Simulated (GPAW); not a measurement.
**Atomisation calculation of ZnF2**

System: ZnF2, SMILES [F][Zn][F].
Method: vdW-DF/real-space grid, scalar-relativistic datasets (GPAW 26.7.0).

The geometry comes from this level: PBE0-D4/def2-TZVP.

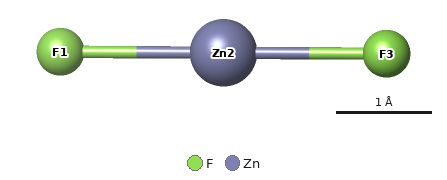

Figure 1. The input geometry (ball-and-stick view, seen on its broad side; atoms are numbered from 1 in the order of the input). Sticks mark near contacts.

## Input file (molecule.py)
```python
from ase import Atoms
from gpaw import GPAW

# Structure
system = Atoms("FZnF",
    positions=[[ -1.404900,   0.723100,  -0.697400],
               [ -0.003700,  -0.021800,  -0.004500],
               [  1.397700,  -0.766100,   0.688700]])
system.set_cell([12.0, 12.0, 12.0])
system.center()

# Ground state
calc = GPAW(mode="fd",
            h=0.2,
            xc={"name": "vdW-DF", "backend": "libvdwxc"},
            mixer={"name": "pulay", "beta": 0.05, "nmaxold": 10, "weight": 50.0},
            maxiter=100,
            poissonsolver={"name": "MomentCorrectionPoissonSolver", "poissonsolver": "fast", "moment_corrections": 4},
            symmetry="off",
            txt="-")
system.calc = calc

e = system.get_potential_energy()
e_mol = {"vdW-DF": e}

# Free atoms in the same box, Hund's rule
e_atom = {}
for symbol in sorted(set(system.symbols)):
    atom = Atoms(symbol, cell=system.cell, pbc=system.pbc)
    atom.center()
    atom.calc = GPAW(mode="fd",
                     maxiter=150,
                     h=0.2,
                     hund=True,
                     mixer={"name": "pulay", "beta": 0.05, "nmaxold": 10, "weight": 50.0},
                     poissonsolver={"name": "MomentCorrectionPoissonSolver", "poissonsolver": "fast", "moment_corrections": 4},
                     xc={"name": "vdW-DF", "backend": "libvdwxc"},
                     symmetry="off",
                     txt=f'{symbol}_atom.txt')
    e = atom.get_potential_energy()
    e_atom[symbol] = {"vdW-DF": e}

atomisation = {xc: sum(e_atom[x][xc] for x in system.symbols) - e_mol[xc] for xc in e_mol}
for xc, de in atomisation.items():
    print(f'{xc:32} {de:9.3f} eV')
```

Launched with:
```bash
python molecule.py
```

## The program's output
```
__  _  _
 | _ |_)|_||  |
 |__||  | ||/\| - 26.7.0

units:  Angstrom and eV
cores:  1
OpenMP: False

Versions:
  Python: 3.12.14
  ASE:    3.29.0
  Numpy:  2.5.5
  Scipy:  1.18.1
  Libxc:  7.0.0

        _gpaw.cpython-312-aarch64-linux-gnu.so

Input parameters:
  mode=FD(),
  h=0.2,
  maxiter=100,
  mixer=Pulay(name='pulay', nmaxold=10, beta=0.05, weight=50.0, sigma=0.015, g_ss=None),
  poissonsolver=PoissonSolver(name='MomentCorrectionPoissonSolver', poissonsolver='fast', moment_corrections=4),
  symmetry=Symmetry(point_group=False, time_reversal=False),
  xc=XC(name='vdW-DF', backend='libvdwxc')

Diagonalizing LCAO Hamiltonian
Converting LCAO to fd mode
        .----------------------------.
       /|                            |
      / |                            |
     /  |                            |
    /   |                            |
   /    |                            |
  /     |                            |
 *      |                            |
 |      |                            |
 |      |                            |
 |      |                            |
 |      |       F  Zn F              |
 |      |                            |
 |      |                            |
 |      |                            |
 |      .----------------------------.
 |     /                            /
 |    /                            /
 |   /                            /
 |  /                            /
 | /                            /
 |/                            /
 *----------------------------*

Atoms  # Å, Bohr magnetons
|   | symbol |        x |        y |        z |    initial magnetic moments |
|---|--------|----------|----------|----------|-----------------------------|
| 0 |      F | 4.598700 | 6.744600 | 5.306950 | ( 0.0000,  0.0000,  0.0000) |
| 1 |     Zn | 5.999900 | 5.999700 | 5.999850 | ( 0.0000,  0.0000,  0.0000) |
| 2 |      F | 7.401300 | 5.255400 | 6.693050 | ( 0.0000,  0.0000,  0.0000) |

Unit cell  # Å
| periodic |         x |         y |         z |   lengths |    angles |
|----------|-----------|-----------|-----------|-----------|-----------|
|       no | 12.000000 |  0.000000 |  0.000000 | 12.000000 | 90.000000 |
|       no |  0.000000 | 12.000000 |  0.000000 | 12.000000 | 90.000000 |
|       no |  0.000000 |  0.000000 | 12.000000 | 12.000000 | 90.000000 |

Number of symmetries: 1
Symmetry operations  # r_c * U_cc + t_c -> r_c
|   | kind |            matrix            |
|---|------|------------------------------|
| 0 |  E   |  1, 0, 0,  0, 1, 0,  0, 0, 1 |

BZ-sampling:
  Number of BZ points: 1
  Number of IBZ points: 1

  Monkhorst-Pack size: [1, 1, 1]
  Monkhorst-Pack shift: [0, 0, 0]

K-points  # in reciprocal-cell coordinates
|   |                                coordinates |     weight |
|---|--------------------------------------------|------------|
| 0 | (  0.00000000,   0.00000000,   0.00000000) | 1.00000000 |

Uniform wave function grid shape: (np.int64(59), np.int64(59), np.int64(59))
Spin-components: 1 (collinear spins)
Bands:           17
Projectors:      16
Spin-degeneracy: 2
Datatype:        float64

  Storage: CPU
  Wave functions: 27_931_544 bytes (27_931_544 per core)

Parallelization:
  kpt:    1
  domain: 1
  band:   1

Density:
  Valence electrons: 26.0
  Components: 1
  Grid points: [60 60 60]
  Charge: 0.0  # |e|

Potential:
  Grid points: [60 60 60]

species:
  F:
    name:    Fluorine
    Z:       9.0
    valence: 7
    core:    2
    charge:  0.0  # [|e|]
    file:    F.revPBE.gz
    compensation charges:
      type: gauss
      rc: 0.20  # [Å]
      lmax: 2
    cutoffs:
      filter: 1.14  # [Å]
      core: 0.74  # [Å]
    projectors
    | kind |    occ | energy [eV] | rcut [Å] |
    |------|--------|-------------|----------|
    |   2s |  2.000 |     -29.933 |    0.635 |
    |   2p |  5.000 |     -11.043 |    0.635 |
    |    s |        |      -2.721 |    0.635 |
    |    p |        |      16.168 |    0.635 |
    |    d |        |       0.000 |    0.635 |

    Using partial waves for F as LCAO basis

  Zn:
    name:    Zinc
    Z:       30.0
    valence: 12
    core:    18
    charge:  0.0  # [|e|]
    file:    Zn.revPBE.gz
    compensation charges:
      type: gauss
      rc: 0.37  # [Å]
      lmax: 2
    cutoffs:
      filter: 2.14  # [Å]
      core: 2.28  # [Å]
    projectors
    | kind |    occ | energy [eV] | rcut [Å] |
    |------|--------|-------------|----------|
    |   4s |  2.000 |      -5.896 |    1.286 |
    |   4p |  0.000 |      -1.089 |    1.270 |
    |   3d | 10.000 |     -10.079 |    1.180 |
    |    s |        |      21.315 |    1.286 |
    |    p |        |      26.122 |    1.270 |
    |    d |        |      17.133 |    1.180 |

    Using partial waves for Zn as LCAO basis

Reference energy: -54297.150439  # eV

eigensolver:
  PPCG
  Converge bands: occupied
  niter=2

density mixing:
  Pulay-Mixer
  Linear mixing parameters: 0.05
  Old densities: 10
  Fourier metric: weight=50.0, sigma=0.015

occupation numbers:
  # Zero width

FastPoissonSolver using
    Stencil: 6*3+1=19 point O(h^6) finite-difference Laplacian
    FFT axes: []
    FST axes: [np.int64(0), np.int64(1), np.int64(2)]

    1 moment corrections:
      [center] range(0, 4)
xc functional:
  name: vdW-DF with libvdwxc
  Mode: serial
  Semilocal: GGA_X_PBE_R+LDA_C_PW with 2 nearest neighbor stencil
  Local blocksize: 120 x 120 x 120
  PAW datasets: revPBE
interpolation: tri-quintic # 5. degree polynomial

Initialization done in: 6.152 s

convergence criteria:
- Maximum [total energy] change in last 3 cyles: 0.0005 eV / valence electron
- Maximum integral of absolute [dens]ity change: 0.0001 electrons / valence electron
- Maximum integral of absolute [eigenst]ate change: 4e-08 eV^2 / valence electron
maximum number of iterations: 100

SCF iterations
|iter     |     time |      energy | eigst |  dens |
|---------|----------|-------------|-------|-------|
|iter:   1| 00:00:07 |  -61.718942 | +0.63 |       |
|iter:   2| 00:00:10 |  -60.925767 | -0.44 | -0.99 |
|iter:   3| 00:00:12 |  -58.680130 | +0.37 | -1.04 |
|iter:   4| 00:00:15 |  -58.689863 | -0.72 | -1.36 |
|iter:   5| 00:00:18 |  -58.549203 | -1.05 | -1.42 |
|iter:   6| 00:00:21 |  -58.550368 | -1.77 | -2.06 |
|iter:   7| 00:00:24 |  -58.549537c| -2.39 | -2.15 |
|iter:   8| 00:00:27 |  -58.549422c| -2.69 | -2.54 |
|iter:   9| 00:00:29 |  -58.548723c| -3.01 | -2.56 |
|iter:  10| 00:00:32 |  -58.548213c| -2.87 | -2.66 |
|iter:  11| 00:00:35 |  -58.548217c| -3.45 | -3.14 |
|iter:  12| 00:00:38 |  -58.548181c| -4.19 | -3.19 |
|iter:  13| 00:00:41 |  -58.548175c| -4.50 | -3.74 |
|iter:  14| 00:00:44 |  -58.548176c| -5.22 | -4.28c|
|iter:  15| 00:00:46 |  -58.548176c| -5.63 | -4.22c|
|iter:  16| 00:00:49 |  -58.548176c| -5.94 | -4.42c|
|iter:  17| 00:00:52 |  -58.548176c| -6.11 | -4.72c|
|iter:  18| 00:00:55 |  -58.548176c| -6.80 | -4.77c|
|iter:  19| 00:00:58 |  -58.548176c| -7.02 | -4.76c|
|iter:  20| 00:01:00 |  -58.548176c| -7.24 | -4.81c|
|iter:  21| 00:01:03 |  -58.548176c| -7.41c| -4.95c|

Converged in 21 steps
SCF loop duration: 57.140 s (2.721 s/step)
Energy contributions relative to reference atoms: (reference = -54297.150439)

Energy contributions:
  Kinetic:          31.113680
  Coulomb:         -29.427804
  Zero:              0.663924
  External:          0.000000
  Xc:              -60.897977
  Entropy:           0.000000
  Spinorbit:         0.000000
  ----------------------------
  Free energy:     -58.548176
  Extrapolated:    -58.548176

dipole moment: (-0.000096, -0.000263, -0.000137)  # |e|*Ang

Fermi level: -6.032
Eigenvalues  # (at kpt = [0.000, 0.000, 0.000])
| band index |      eig [eV] | occ [0-2] |
|------------|---------------|-----------|
|          0 |       -28.468 |     2.000 |
|        ... |               |           |
|          5 |       -12.901 |     2.000 |
|          6 |       -12.899 |     2.000 |
|          7 |       -10.280 |     2.000 |
|          8 |       -10.031 |     2.000 |
|          9 |        -9.509 |     2.000 |
|         10 |        -9.504 |     2.000 |
|         11 |        -8.814 |     2.000 |
|         12 |        -8.809 |     2.000 |
|         13 |        -3.255 |     0.000 |
|         14 |        -1.240 |     0.000 |
|         15 |        -1.239 |     0.000 |
|         16 |         0.149 |     0.000 |

Gap: 5.554 eV
Transition (v -> c):
  (s=0, k=0, n=12, [0.00, 0.00, 0.00]) -> (s=0, k=0, n=13, [0.00, 0.00, 0.00])
No difference between direct/indirect transitions
vacuum-level: 0.000  # V
vdW-DF                               7.812 eV
```

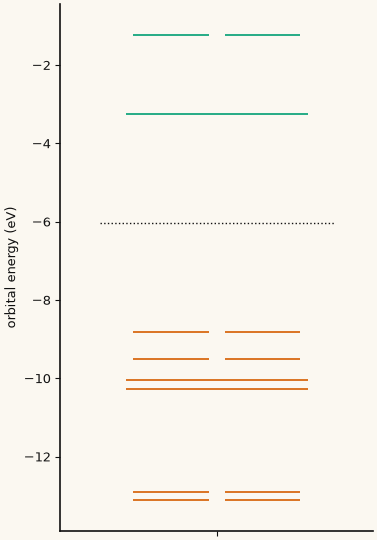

Figure 2. Orbital energies near the frontier; the dotted line parts filled from empty levels, and levels within 0.02 eV of each other stand side by side. Highest filled −8.81 eV, lowest empty −3.26 eV, 5.55 eV apart.

## Results in brief

- outcome: converged
- energy relative to the program's reference atoms: −58.5482 eV
- atomisation energy: 7.812 eV
- HOMO: −8.81 eV
- LUMO: −3.26 eV
- dipole moment: 0.00 D
- hardware: 1 thread of Arm Neoverse V1, 24 GiB of memory available, shared host
- wall time: 4 min
- peak memory: 2.6 GiB

## Remarks

Settings chosen away from the usual ones: mixer set to pulay; beta set to 0.05; nmaxold set to 10; weight set to 50.0.
